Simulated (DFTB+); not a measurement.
# Geometry relaxation of C₁₂H₁₀N₂S₂Ta

System: C₁₂H₁₀N₂S₂Ta (TaCp2(NCS)2), multiplicity 2.
Method: GFN1-xTB, R-SCC, dispersion built in, COSMO solvent dmf (DFTB+ 25.1).

The geometry comes from this level: GFN1-xTB.

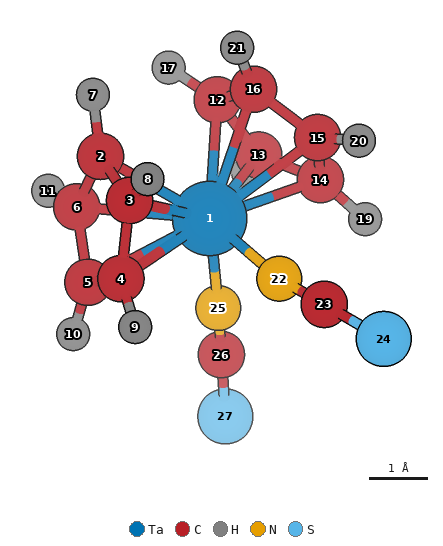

Fig. 1: The starting structure (ball-and-stick view, seen on its broad side; atoms are numbered from 1 in the order of the input). Sticks mark near contacts.

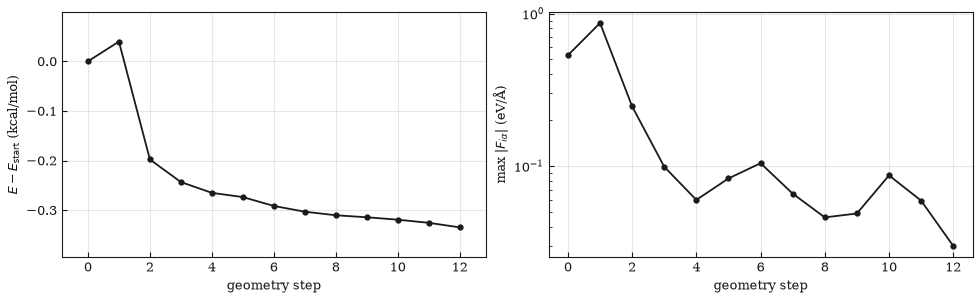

Fig. 2: Progress of the relaxation, step by step (steps are counted from 0).

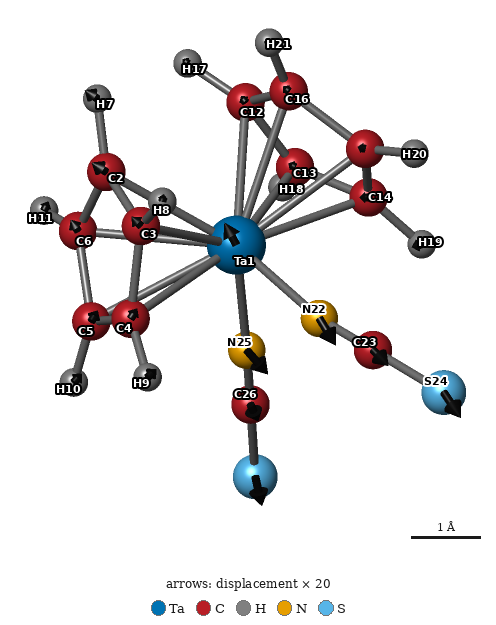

Fig. 3: The starting structure with the displacements as black arrows, magnified 20 times (ball-and-stick view, seen on its broad side). The two geometries are laid on each other by the best rigid fit. Over 12 geometry steps the energy falls by 0.33 kcal/mol. The largest force component goes from 0.53 to 0.03 eV/Å. The largest moves after the best rigid fit, 0.026 Å, are those of S24 and N25. By element the largest moves are S 0.026 Å, N 0.025 Å, Ta 0.019 Å, C 0.019 Å, H 0.012 Å. Among the contacts that change: Ta1–N22 2.035 → 2.071 Å, Ta1–N25 2.033 → 2.068 Å, Ta1–C16 2.385 → 2.374 Å, Ta1–C12 2.369 → 2.360 Å. (Atoms are counted from 1 in the order of the input.)

The input and output of the run follow.

## Input file (run.py)
```python
# DFTB+ GFN1-XTB geometry optimisation with ASE
import json
import numpy as np
from ase.io import read
from ase.calculators.dftb import Dftb
from ase.units import kJ, mol as mol_
from ase.units import Debye
from ase.optimize import BFGS

molecule = read("geom.xyz")
start = molecule.get_positions()

molecule.calc = Dftb(
    label="dftb",
    Hamiltonian_="xTB",
    Hamiltonian_Method='"GFN1-xTB"',
    Hamiltonian_SCCTolerance=1e-07,
    Hamiltonian_MaxSCCIterations=250,
    Hamiltonian_Filling_="Fermi",
    Hamiltonian_SpinPolarisation_="Colinear",
    Hamiltonian_SpinPolarisation_UnpairedElectrons=1,
    Hamiltonian_SpinConstants_="",
    Hamiltonian_SpinConstants_ShellResolvedSpin="No",
    Hamiltonian_SpinConstants_Ta=0.0,
    Hamiltonian_SpinConstants_C=0.0,
    Hamiltonian_SpinConstants_H=0.0,
    Hamiltonian_SpinConstants_N=0.0,
    Hamiltonian_SpinConstants_S=0.0,
    Hamiltonian_Solvation_="Cosmo",
    Hamiltonian_Solvation_Solvent_="fromName",
    Hamiltonian_Solvation_Solvent_empty='"dmf"',
    Hamiltonian_Solvation_RadiiScaling_="",
    Hamiltonian_Solvation_RadiiScaling_Ta=1.1,
    Hamiltonian_Solvation_RadiiScaling_C=1.1,
    Hamiltonian_Solvation_RadiiScaling_H=1.1,
    Hamiltonian_Solvation_RadiiScaling_N=1.1,
    Hamiltonian_Solvation_RadiiScaling_S=1.1,
    Hamiltonian_Solvation_AngularGrid=50,
    Hamiltonian_Solvation_Solver_="DomainDecomposition",
    Hamiltonian_Solvation_Solver_MaxMoment=10,
    Hamiltonian_Solvation_Solver_Accuracy=1e-08,
    ParserOptions_="",
    ParserOptions_ParserVersion=13,
    **{
        "Hamiltonian_Filling_Temperature [Kelvin]": 300,
        "Hamiltonian_Solvation_FreeEnergyShift [kcal/mol]": 0.0,
    },
)
opt = BFGS(molecule, trajectory="opt.traj", logfile="-")
done = opt.run(fmax=0.05, steps=300)
print("converged:", done, "after", opt.nsteps, "steps")
print(f"Potential energy: {molecule.get_potential_energy() / (kJ / mol_):.6f} kJ/mol")
print(f"Dipole: {np.linalg.norm(molecule.get_dipole_moment()) / Debye:.4f} D")
for a, q in zip(molecule, molecule.get_charges()):
    print(f"{a.symbol}{a.index + 1} {q:+.4f}")
print("Final positions (angstrom):")
for a in molecule:
    print(f"{a.symbol:<2} {a.x:12.6f} {a.y:12.6f} {a.z:12.6f}")
print(f"largest displacement {np.linalg.norm(molecule.positions - start, axis=1).max():.4f} angstrom")
json.dump(dict(energy=molecule.get_potential_energy(), forces=molecule.get_forces().tolist(), dipole=molecule.get_dipole_moment().tolist(), charges=molecule.get_charges().tolist(),
               symbols=molecule.get_chemical_symbols(), start=start.tolist(), final=molecule.positions.tolist(), success=bool(done)), open("results.json", "w"))
```

## File geom.xyz
```
27

Ta     0.079950     0.000840     0.015390
C     -1.785000     0.138950     1.378380
C     -0.884670     1.157480     1.767500
C      0.254310     0.520470     2.322470
C      0.062060    -0.865670     2.259580
C     -1.183140    -1.116720     1.646740
H     -2.795050     0.289920     1.020500
H     -1.083410     2.221210     1.772560
H      1.106720     1.024290     2.758430
H      0.748810    -1.618280     2.623800
H     -1.650070    -2.085490     1.526170
C     -1.665420    -0.590840    -1.473100
C     -0.461680    -1.142040    -1.941210
C      0.407900    -0.067970    -2.260590
C     -0.283810     1.141990    -2.020030
C     -1.552920     0.823230    -1.516110
H     -2.554560    -1.144330    -1.199950
H     -0.256700    -2.192910    -2.098150
H      1.389090    -0.159160    -2.706800
H      0.089500     2.136950    -2.223770
H     -2.339500     1.528260    -1.279400
N      1.557340     1.400260     0.039000
C      2.309500     2.319220    -0.058690
S      3.311610     3.528690    -0.184770
N      1.552970    -1.401020     0.015200
C      2.310510    -2.318540    -0.051090
S      3.315660    -3.528800    -0.132070
```

Launch command:
```bash
ASE_DFTB_COMMAND="dftb+ > PREFIX.out" python run.py
```

## Output
```
Step     Time          Energy          fmax
BFGS:    0 18:02:44    -1265.268427        0.533815
BFGS:    1 18:02:44    -1265.266700        1.117144
BFGS:    2 18:02:45    -1265.277005        0.246324
BFGS:    3 18:02:45    -1265.278976        0.099624
BFGS:    4 18:02:46    -1265.279921        0.075429
BFGS:    5 18:02:46    -1265.280290        0.083117
BFGS:    6 18:02:47    -1265.281064        0.105121
BFGS:    7 18:02:47    -1265.281569        0.075316
BFGS:    8 18:02:48    -1265.281878        0.055288
BFGS:    9 18:02:48    -1265.282055        0.058702
BFGS:   10 18:02:49    -1265.282265        0.099296
BFGS:   11 18:02:49    -1265.282538        0.064794
BFGS:   12 18:02:50    -1265.282936        0.034212
converged: True after 12 steps
Potential energy: -122081.245305 kJ/mol
Dipole: 16.8056 D
Ta1 +0.8641
C2 -0.0561
C3 -0.0737
C4 -0.0513
C5 -0.0376
C6 -0.0687
H7 +0.0717
H8 +0.0702
H9 +0.0646
H10 +0.0649
H11 +0.0708
C12 -0.0533
C13 -0.0580
C14 -0.0742
C15 -0.0472
C16 -0.0551
H17 +0.0710
H18 +0.0678
H19 +0.0659
H20 +0.0667
H21 +0.0705
N22 -0.4682
C23 +0.2692
S24 -0.2877
N25 -0.4684
C26 +0.2694
S27 -0.2874
Final positions (angstrom):
Ta     0.061012     0.001252     0.015496
C     -1.796118     0.140751     1.386831
C     -0.893729     1.157678     1.771394
C      0.250501     0.522013     2.314643
C      0.057868    -0.866277     2.250528
C     -1.192621    -1.114439     1.648971
H     -2.804915     0.292048     1.028041
H     -1.087533     2.222133     1.769759
H      1.105274     1.023662     2.748822
H      0.746493    -1.617480     2.614474
H     -1.654052    -2.084626     1.520094
C     -1.671337    -0.592680    -1.472834
C     -0.466927    -1.143947    -1.938936
C      0.404315    -0.069614    -2.255001
C     -0.288334     1.141167    -2.015563
C     -1.558405     0.821422    -1.514346
H     -2.559285    -1.146578    -1.198460
H     -0.260001    -2.194325    -2.095557
H      1.386805    -0.160081    -2.699342
H      0.086078     2.135111    -2.221967
H     -2.342369     1.527883    -1.275488
N      1.580470     1.407760     0.040774
C      2.324859     2.329627    -0.059256
S      3.333405     3.541963    -0.181393
N      1.576538    -1.405954     0.006285
C      2.324466    -2.328032    -0.055544
S      3.337543    -3.540450    -0.132435
largest displacement 0.0257 angstrom
```

## Trajectory as extended XYZ (Å, eV, eV/Å), 4 of the 13 frames kept, from step=0 to step=12
```
27
Properties=species:S:1:pos:R:3:forces:R:3 step=0 energy=-1265.26843
Ta    0.0799    0.0008    0.0154   -0.5331  -0.0012  -0.0275
C    -1.7850    0.1389    1.3784   -0.0064   0.0071   0.0387
C    -0.8847    1.1575    1.7675   -0.0275  -0.0474   0.0239
C     0.2543    0.5205    2.3225    0.0189   0.0812  -0.0432
C     0.0621   -0.8657    2.2596   -0.0066  -0.0713  -0.0417
C    -1.1831   -1.1167    1.6467   -0.0149   0.0489   0.0100
H    -2.7950    0.2899    1.0205    0.0239  -0.0008  -0.0070
H    -1.0834    2.2212    1.7726    0.0070  -0.0042  -0.0184
H     1.1067    1.0243    2.7584    0.0035  -0.0009   0.0131
H     0.7488   -1.6183    2.6238    0.0005  -0.0004   0.0109
H    -1.6501   -2.0855    1.5262    0.0111   0.0067  -0.0201
C    -1.6654   -0.5908   -1.4731    0.0016  -0.0078   0.0088
C    -0.4617   -1.1420   -1.9412   -0.0211  -0.0161   0.0009
C     0.4079   -0.0680   -2.2606    0.0377  -0.0216   0.0195
C    -0.2838    1.1420   -2.0200   -0.0202   0.0338   0.0198
C    -1.5529    0.8232   -1.5161    0.0008  -0.0045   0.0143
H    -2.5546   -1.1443   -1.2000    0.0172   0.0049   0.0079
H    -0.2567   -2.1929   -2.0981    0.0020   0.0015   0.0052
H     1.3891   -0.1592   -2.7068    0.0056   0.0004  -0.0123
H     0.0895    2.1370   -2.2238    0.0003   0.0001  -0.0055
H    -2.3395    1.5283   -1.2794    0.0187  -0.0100   0.0078
N     1.5573    1.4003    0.0390    0.3393   0.2650  -0.0064
C     2.3095    2.3192   -0.0587   -0.2860  -0.3299   0.0290
S     3.3116    3.5287   -0.1848    0.1857   0.1983  -0.0101
N     1.5530   -1.4010    0.0152    0.3493  -0.2653  -0.0277
C     2.3105   -2.3185   -0.0511   -0.3058   0.3410   0.0246
S     3.3157   -3.5288   -0.1321    0.1985  -0.2075  -0.0145
27
Properties=species:S:1:pos:R:3:forces:R:3 step=4 energy=-1265.27992
Ta    0.0548    0.0008    0.0141    0.0539  -0.0017   0.0011
C    -1.7872    0.1394    1.3816   -0.0403   0.0018   0.0380
C    -0.8868    1.1569    1.7698   -0.0170   0.0085   0.0257
C     0.2552    0.5218    2.3192   -0.0066  -0.0128  -0.0231
C     0.0623   -0.8666    2.2567   -0.0033   0.0141  -0.0208
C    -1.1848   -1.1158    1.6481   -0.0156  -0.0058   0.0212
H    -2.7947    0.2901    1.0200   -0.0226   0.0052   0.0001
H    -1.0831    2.2208    1.7712   -0.0032   0.0072  -0.0086
H     1.1069    1.0243    2.7588   -0.0044  -0.0032  -0.0127
H     0.7487   -1.6184    2.6242   -0.0046   0.0034  -0.0092
H    -1.6495   -2.0849    1.5247   -0.0039  -0.0039  -0.0129
C    -1.6660   -0.5912   -1.4733   -0.0173  -0.0027  -0.0184
C    -0.4627   -1.1426   -1.9418   -0.0114   0.0009  -0.0113
C     0.4085   -0.0684   -2.2584   -0.0107  -0.0040   0.0198
C    -0.2844    1.1425   -2.0193   -0.0080  -0.0074  -0.0006
C    -1.5534    0.8230   -1.5159   -0.0117   0.0002  -0.0140
H    -2.5541   -1.1444   -1.1992   -0.0105  -0.0084   0.0074
H    -0.2566   -2.1932   -2.0977   -0.0006  -0.0049   0.0047
H     1.3893   -0.1592   -2.7071   -0.0090   0.0007   0.0151
H     0.0895    2.1371   -2.2240   -0.0026  -0.0014   0.0018
H    -2.3388    1.5280   -1.2786   -0.0058   0.0051   0.0096
N     1.5649    1.4009    0.0402    0.0599   0.0457   0.0027
C     2.3106    2.3214   -0.0593   -0.0141  -0.0201  -0.0014
S     3.3175    3.5339   -0.1845    0.0343   0.0215   0.0056
N     1.5607   -1.4013    0.0143    0.0587  -0.0400  -0.0166
C     2.3112   -2.3210   -0.0513   -0.0211   0.0236  -0.0023
S     3.3219   -3.5339   -0.1324    0.0374  -0.0216  -0.0012
27
Properties=species:S:1:pos:R:3:forces:R:3 step=8 energy=-1265.28188
Ta    0.0575    0.0008    0.0147    0.0122   0.0023   0.0053
C    -1.7945    0.1399    1.3902    0.0107   0.0024  -0.0303
C    -0.8921    1.1573    1.7746    0.0025  -0.0022  -0.0239
C     0.2543    0.5219    2.3141   -0.0155   0.0049   0.0153
C     0.0615   -0.8664    2.2518   -0.0158  -0.0038   0.0059
C    -1.1898   -1.1153    1.6519   -0.0032   0.0063  -0.0186
H    -2.7999    0.2913    1.0208   -0.0050  -0.0004   0.0274
H    -1.0840    2.2222    1.7692   -0.0103  -0.0044   0.0065
H     1.1057    1.0234    2.7553    0.0021   0.0026  -0.0177
H     0.7474   -1.6173    2.6214    0.0009  -0.0028  -0.0196
H    -1.6504   -2.0856    1.5215   -0.0101   0.0039   0.0020
C    -1.6699   -0.5919   -1.4766    0.0022  -0.0009   0.0190
C    -0.4659   -1.1434   -1.9433    0.0017  -0.0012   0.0219
C     0.4069   -0.0691   -2.2547   -0.0062  -0.0003  -0.0139
C    -0.2864    1.1421   -2.0186   -0.0048  -0.0004   0.0118
C    -1.5566    0.8225   -1.5181   -0.0020  -0.0049   0.0172
H    -2.5563   -1.1461   -1.1977   -0.0060   0.0022  -0.0070
H    -0.2571   -2.1941   -2.0966   -0.0095   0.0018   0.0004
H     1.3873   -0.1591   -2.7034    0.0033  -0.0036   0.0086
H     0.0886    2.1363   -2.2235   -0.0065  -0.0040   0.0042
H    -2.3399    1.5288   -1.2764   -0.0060  -0.0043  -0.0020
N     1.5747    1.4041    0.0417   -0.0199  -0.0180  -0.0039
C     2.3162    2.3269   -0.0606    0.0460   0.0304   0.0039
S     3.3258    3.5385   -0.1829    0.0065  -0.0010   0.0025
N     1.5705   -1.4033    0.0106   -0.0028  -0.0010  -0.0088
C     2.3161   -2.3267   -0.0529    0.0267  -0.0014  -0.0071
S     3.3302   -3.5378   -0.1326    0.0089  -0.0022   0.0010
27
Properties=species:S:1:pos:R:3:forces:R:3 step=12 energy=-1265.28294
Ta    0.0610    0.0013    0.0155   -0.0044  -0.0018  -0.0089
C    -1.7961    0.1407    1.3868   -0.0047   0.0003   0.0009
C    -0.8937    1.1577    1.7714    0.0014   0.0051   0.0018
C     0.2505    0.5220    2.3146    0.0146  -0.0013  -0.0197
C     0.0579   -0.8663    2.2505    0.0134   0.0009  -0.0081
C    -1.1926   -1.1144    1.6490    0.0057  -0.0081  -0.0079
H    -2.8049    0.2920    1.0280   -0.0076   0.0034  -0.0042
H    -1.0875    2.2221    1.7698   -0.0073   0.0032  -0.0007
H     1.1053    1.0237    2.7488   -0.0030   0.0020   0.0026
H     0.7465   -1.6175    2.6145   -0.0060  -0.0044  -0.0049
H    -1.6541   -2.0846    1.5201   -0.0098   0.0054  -0.0030
C    -1.6713   -0.5927   -1.4728    0.0005  -0.0024   0.0090
C    -0.4669   -1.1440   -1.9389   -0.0025  -0.0015  -0.0066
C     0.4043   -0.0696   -2.2550    0.0034  -0.0021   0.0230
C    -0.2883    1.1412   -2.0156    0.0028  -0.0018  -0.0045
C    -1.5584    0.8214   -1.5144    0.0047   0.0049   0.0073
H    -2.5593   -1.1466   -1.1985   -0.0007  -0.0003   0.0054
H    -0.2600   -2.1943   -2.0956   -0.0041  -0.0043   0.0060
H     1.3868   -0.1601   -2.6993   -0.0061  -0.0010  -0.0027
H     0.0861    2.1351   -2.2220   -0.0058   0.0043   0.0046
H    -2.3424    1.5279   -1.2755   -0.0038  -0.0063   0.0053
N     1.5805    1.4078    0.0408    0.0154   0.0157  -0.0037
C     2.3249    2.3296   -0.0593   -0.0156  -0.0299   0.0057
S     3.3334    3.5420   -0.1814    0.0090  -0.0043   0.0048
N     1.5765   -1.4060    0.0063    0.0000   0.0072   0.0010
C     2.3245   -2.3280   -0.0555    0.0070   0.0068  -0.0028
S     3.3375   -3.5404   -0.1324    0.0036   0.0105   0.0001
```

## Results in brief

| quantity | value |
| --- | --- |
| outcome | converged |
| total energy | −46.498290 hartree |
| largest force | 0.034 eV/Å |
| dipole moment | 16.81 D |
| hardware | 1 thread of Intel Xeon (Granite Rapids), 128 GiB of memory available, shared host |
| wall time | 7.2 s |
| peak memory | 0.11 GiB |

## Notes

The record of the run, not the program, notes: no spin polarisation.
